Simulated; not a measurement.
**Single-point calculation, with input and output: Ca3SnO**

- system: Ca3SnO (5 atoms in the cell)
- method: DFT, PBE, plane waves, PAW, no spin polarisation

The structure was made by a generator, so it may or may not be a known phase. Figures and captions count atoms from 1; the log counts them from 0 in places.

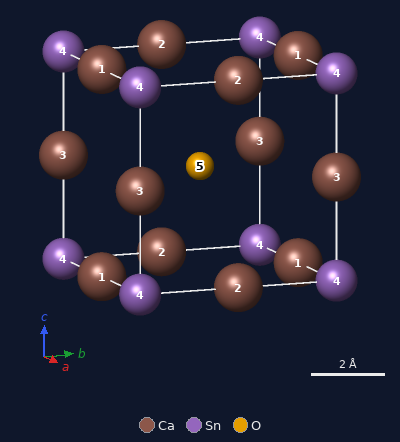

Figure 1. The structure (ball-and-stick view of the cell of the calculation, seen slightly off an axis; atoms are numbered from 1 in the order of the input). An atom can appear more than once, as a periodic image.

Input file:
```yaml
crystal:
  lattice:
    - [5.8296908194, 0.0, 0.0]
    - [0.0, 5.8296908194, 0.0]
    - [0.0, 0.0, 5.8296908194]
  atoms:
    - { symbol: Ca, position: [0.5, 0.0, 0.0] }
    - { symbol: Ca, position: [0.0, 0.5, 0.0] }
    - { symbol: Ca, position: [0.0, 0.0, 0.5] }
    - { symbol: Sn, position: [0.0, 0.0, 0.0] }
    - { symbol: O, position: [0.5, 0.5, 0.5] }
basis:
  ecutwfc: 420
  xc_grid: 3
kpoints:
  mp_grid: { grid: [6, 6, 6] }
hamiltonian:
  xc: pbe
scf:
  occupations: { method: gaussian, width: 0.1 }
  convergence: { dr2_threshold: 1.0e-06 }
output:
  forces: true
  eigenvalues: true
  stress: true
```

Launched with:
```bash
dft run input.yaml --threads 1 --pin off --max-ram 2560MiB --backend cpu --events-out ev --progress --plain --runs-dir out
```

Output:
```
Warning: scf.convergence.dr2_threshold = 1e-6 eV is looser than this run's default, which is 1e-7 eV or tighter. The error in the forces grows as the threshold's square root, so leave the key out unless less accurate forces are enough
Warning: output.stress: scf.convergence.dr2_threshold = 1e-6 eV is looser than the 5e-10 eV advised for a printed stress (1e-10 eV for each atom of the cell: 5). What an SCF threshold leaves in a stress goes as its square root, and in the free energy as the threshold itself, and one threshold admits the most on a small cell: of the crystals measured, under no hybrid functional and no lock of the moments, on runs that ended without the residual-converged pass, on stresses that held no estimate of that error, the worst erred by over 100 MPa in a component at 1e-7 eV an atom and by under 5 at 1e-10. Set scf.convergence.dr2_threshold to 5e-10 eV or tighter. The threshold is an SCF's pass mark: one that does not reach it within its budget of iterations ends unconverged, or closes short of it on a stop that the run arms, and scf.convergence.dr2_threshold's page says what that costs each kind of run
Engine: dft, aarch64-unknown-linux-gnu
Pseudopotentials: kind: paw
Pseudopotential: Ca, paw, valence charge 10, recommended cutoff 420 eV (normal), Ca.paw
Pseudopotential: Sn, paw, valence charge 14, recommended cutoff 420 eV (normal), Sn.paw
Pseudopotential: O, paw, valence charge 6, recommended cutoff 420 eV (normal), O.paw
Functional definition: PBE
  parameter kappa = 0.804
  parameter beta = 0.06672455060314922
  exchange = pbe_x(kappa = kappa, mu = beta*pi^2/3)
  correlation = pbe_c(beta = beta)
Crystal: 5 atoms, lattice volume = 198.124 Å³
Basis set: ecut = 420 eV, 3887 PW (Γ), exchange–correlation on 120×120×120 points (27 copies of the dense FFT grid, shifted against one another)
Bands: 30, of which v1, the nominal top of the filled ones, is band 25 counted from 1 (24 counted from 0)
Symmetry: 48 space group operations
Space group: Pm-3m (ITA 221), of the structure as read, at distance tolerance 5.8e-5 Å
k-points: 20 of 216
Non-local potential: Ca, projectors of the file, l = 0: 3, l = 1: 2, l = 2: 2
Non-local potential: Sn, projectors of the file, l = 0: 2, l = 1: 2, l = 2: 2, l = 3: 2
Non-local potential: O, projectors of the file, l = 0: 2, l = 1: 2, l = 2: 1
PAW form: soft (Blöchl's): semilocal exchange-correlation on the pseudo side does not see the compensation charge
PAW one-centre angular grid: Ca, 110 points (default); XC on 64 Gauss nodes
PAW one-centre angular grid: Sn, 590 points (default); XC on 64 Gauss nodes
PAW one-centre angular grid: O, 110 points (default); XC on 64 Gauss nodes
Initial density: superposition of atomic densities (neutral atoms: chi_scale 0, normalization atom), corrected by the library's trained network
Initial wavefunctions: pseudopotential atomic-orbital guess
Functional: x = pbe(κ = 0.804, μ = 0.2195149727645171), c = pbe(β = 0.06672455060314922)
SCF iter   1: F=—  HF=-12039.942352 eV  |F-HF|=—  |Δ(HF+E_count)|=         —  Δρ=1.01e-2  dr2=4.45e-1  ethr=1.77e-3  ⟨swp⟩=9.9  Hψ=3240  notcnv=0
preconditioner: auto → Resta (q_TF=auto, 2.169 Å⁻¹)  ε∞=9.4  [insulator: Δε(μ)=0.229 eV  Ē_g=3.402 eV  σ=0.100 eV  W_gap=0.75  n_scr=32 (ndim 8)  ℏωp=9.9 eV  f_vac=0.029  D(μ)=0.24/eV (n_scr^D=0)  ε∞_Penn≈9.4]
SCF iter   2: F=—  HF=-12040.005568 eV  |F-HF|=—  |Δ(HF+E_count)|=   6.32e-2  Δρ=2.16e-2  dr2=1.17e0  ethr=8.89e-4  ⟨swp⟩=2.2  Hψ=1009  notcnv=0  defer=13  recentre
SCF iter   3: F=—  HF=-12039.903310 eV  |F-HF|=—  |Δ(HF+E_count)|=   1.02e-1  Δρ=2.17e-3  dr2=4.76e-2  ethr=8.89e-4  ⟨swp⟩=2.2  Hψ=827  notcnv=0  defer=13
SCF iter   4: F=—  HF=-12039.893186 eV  |F-HF|=—  |Δ(HF+E_count)|=   1.01e-2  Δρ=5.96e-4  dr2=2.49e-3  ethr=9.52e-5  ⟨swp⟩=2.0  Hψ=843  notcnv=0  defer=15
SCF iter   5: F=—  HF=-12039.893153 eV  |F-HF|=—  |Δ(HF+E_count)|=   3.27e-5  Δρ=3.52e-4  dr2=4.45e-4  ethr=4.99e-6  ⟨swp⟩=2.0  Hψ=725  notcnv=0  defer=15
SCF iter   6: F=—  HF=-12039.893306 eV  |F-HF|=—  |Δ(HF+E_count)|=   1.52e-4  Δρ=1.61e-4  dr2=8.50e-5  ethr=8.91e-7  ⟨swp⟩=2.0  Hψ=721  notcnv=0  defer=15
SCF iter   7: F=—  HF=-12039.893323 eV  |F-HF|=—  |Δ(HF+E_count)|=   1.68e-5  Δρ=2.83e-5  dr2=2.60e-6  ethr=1.70e-7  ⟨swp⟩=2.0  Hψ=698  notcnv=0  defer=15
SCF iter   8: F=-12039.893326 eV  HF=-12039.893326 eV  |F-HF|=9.83e-8  |Δ(HF+E_count)|=   3.07e-6  Δρ=1.17e-5  dr2=6.59e-7  ethr=2.00e-9  ⟨swp⟩=10.9  Hψ=3303  notcnv=0
SCF 1 converged in 8 iterations: F = -12039.893326 eV  dr2 = 6.59e-7
  greatest PAW one-centre occupation: 0.995 electrons in one spin orbital (limit 2), on the Ca atom at site 1 (counted from 0), in its partial waves of l = 0
SCF converged after 8 iterations
Free energy (F): -12039.893326 eV
Harris-Foulkes:  -12039.893326 eV  (|F-HF|=9.83e-8)
Internal energy: -12039.892377 eV  (E = F + TS)
E sigma→0 (E₀):  -12039.892851 eV
Entropy (-TS):   -0.000949 eV (-0.190 meV/atom)
Fermi energy:    3.693007 eV
--- Per-component energies (eV) ---
  E_band       = -741.135368
  E_kinetic    = 1186.352519
  E_local      = -4907.735908  (includes V_loc(G=0)·N_el)
  E_nonlocal   = 207.020550
  E_hartree    = 2028.298495
  E_xc         = -864.427858
  E_vxc        = -698.895717  (∫ρ·V_xc dr)
  E_paw        = -6868.637278  (= ΣΔE_a)
  E_vpaw       = -584.461379  (= ΣTr[D̂ρ^β])
  E_aug_tail   = 0.002229  (compensation charges beyond the density's cutoff)
  E_ewald      = -2820.765127
  E_smearing   = -0.000949  (= −TS)
  E_closure    = 0.000000  (closes the sum)
  Σ components = -12039.893326   (vs F -12039.893326, Δ=0.00e0)
--- Forces (eV/Å), atoms counted from 1 ---
  atom   1  Ca     0.00000000    -0.00000000     0.00000000
  atom   2  Ca     0.00000000    -0.00000000     0.00000000
  atom   3  Ca     0.00000000     0.00000000    -0.00000000
  atom   4  Sn    -0.00000000     0.00000000     0.00000000
  atom   5  O      0.00000000    -0.00000000     0.00000000
  max |Σ_I F_I| component: 7.13e-29 eV/Å
--- Stress (GPa, compression-positive) ---
        0.011791       0.000000       0.000000
        0.000000       0.011791       0.000000
        0.000000       0.000000       0.011791
  P = ⅓ Tr σ = 0.0118 GPa (0.118 kbar)
--- Band table (eV; the first three rows and the last of 20) ---
  k-point 0: bands = ["-38.3471", "-38.3403", "-38.3403", "-19.3969", "-19.3969", "-19.3969", "-19.3831", "-19.3831", "-19.3831", "-19.2527", "-19.2527", "-19.2527", "-16.6683", "-16.6683", "-16.6039", "-16.6039", "-16.6039", "-11.0389", "-3.6606", "2.8695", "2.8695", "2.8695", "3.2423", "3.6529", "3.6529", "3.6529", "4.7471", "4.7471", "4.8493", "4.8493"]
  k-point 1: bands = ["-38.3467", "-38.3407", "-38.3403", "-19.3959", "-19.3958", "-19.3958", "-19.3839", "-19.3839", "-19.3832", "-19.2643", "-19.2534", "-19.2534", "-16.6683", "-16.6546", "-16.6039", "-16.6031", "-16.6031", "-11.0386", "-3.5938", "2.4757", "2.8787", "2.8787", "3.0337", "3.5282", "3.5282", "3.9156", "4.8736", "4.8822", "4.9464", "5.0043"]
  k-point 2: bands = ["-38.3456", "-38.3416", "-38.3403", "-19.3932", "-19.3930", "-19.3930", "-19.3860", "-19.3860", "-19.3834", "-19.2880", "-19.2549", "-19.2549", "-16.6682", "-16.6276", "-16.6039", "-16.6016", "-16.6016", "-11.0380", "-3.4485", "1.8086", "2.8580", "2.9070", "2.9070", "3.3207", "3.3207", "4.3771", "4.9545", "5.1189", "5.2186", "5.2673"]
  k-point 19: bands = ["-38.3423", "-38.3423", "-38.3423", "-19.4121", "-19.4121", "-19.4121", "-19.3657", "-19.3657", "-19.3657", "-19.3307", "-19.2851", "-19.2851", "-16.5977", "-16.5977", "-16.5977", "-16.5863", "-16.5863", "-11.0365", "-2.7218", "1.4799", "1.4799", "1.4799", "3.0304", "3.0304", "3.0304", "5.2211", "5.8393", "5.8393", "5.8393", "5.9138"]
```

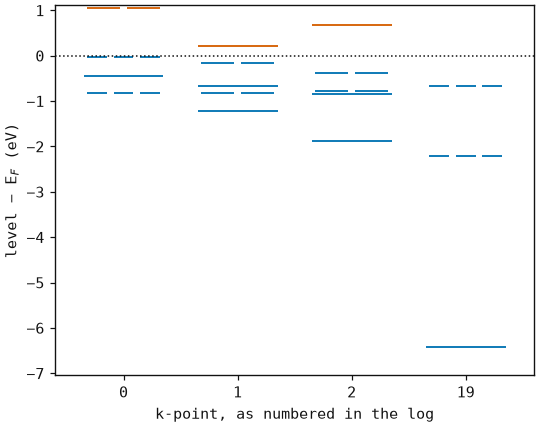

Figure 2. Kohn–Sham levels near the Fermi level (dotted) at the few k-points that the log prints; levels within 0.02 eV of each other stand side by side. The system is metallic on the full mesh.

Key numbers:

```json
{"quantity": "outcome", "value": "converged"}
{"quantity": "space group (tolerance 0.01 Å)", "value": "Pm-3m (221)"}
{"quantity": "electrons treated", "value": "50"}
{"quantity": "free energy", "value": "−12039.8933 eV"}
{"quantity": "Fermi energy", "value": "3.693 eV"}
{"quantity": "gap on the k-point mesh", "value": "none (metallic)"}
{"quantity": "pressure", "value": "0.01 GPa"}
{"quantity": "largest force (length of the vector)", "value": "under 0.001 eV/Å"}
{"quantity": "hardware", "value": "1 thread of Arm Neoverse V2, 24 GiB of memory available, shared host"}
{"quantity": "wall time", "value": "6.8 s"}
{"quantity": "peak memory", "value": "0.47 GiB"}
```

Notes:

Settings chosen away from the usual ones: scf.convergence.dr2_threshold set to 1e-06; basis.xc_grid set to 3. Warnings of the run: the SCF threshold is loose for the printed forces; the SCF threshold is looser than advised for the printed stress.
